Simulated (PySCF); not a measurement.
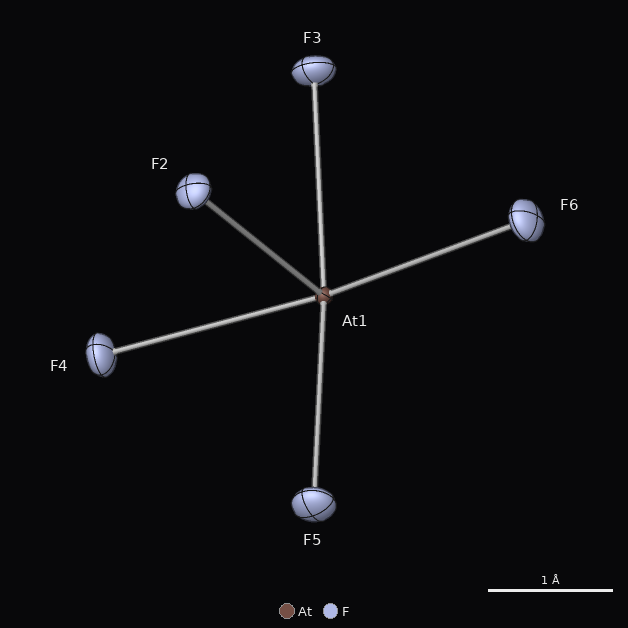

Displacement ellipsoids at the 50 % level, enlarged 2 times, from the internal vibrations of the free molecule (harmonic, no overall translation or rotation; no half-axis is drawn under 0.075 Å). Vibrations computed with RKS-based B3LYP, At def2-SVP with ECP60, F def2-SVP; scalar-relativistic core potentials; density fitting (PySCF 2.14.0). Temperature: 0 K (zero-point motion alone).

Give the displacement parameters, one line for each set of equivalent atoms.

```tsv
atom	U_eq (Å²)	rms amplitudes (Å)
At1	0.00009	0.009, 0.009, 0.010
F2	0.0022	0.037, 0.051, 0.051
F3, F4, F5, F6	0.0028	0.038, 0.058, 0.060
```

Cost: the PySCF run behind this (6 atoms in its input) took 75 s of wall time on 2 threads of Arm Neoverse N1. The host was shared, so the time is rough.
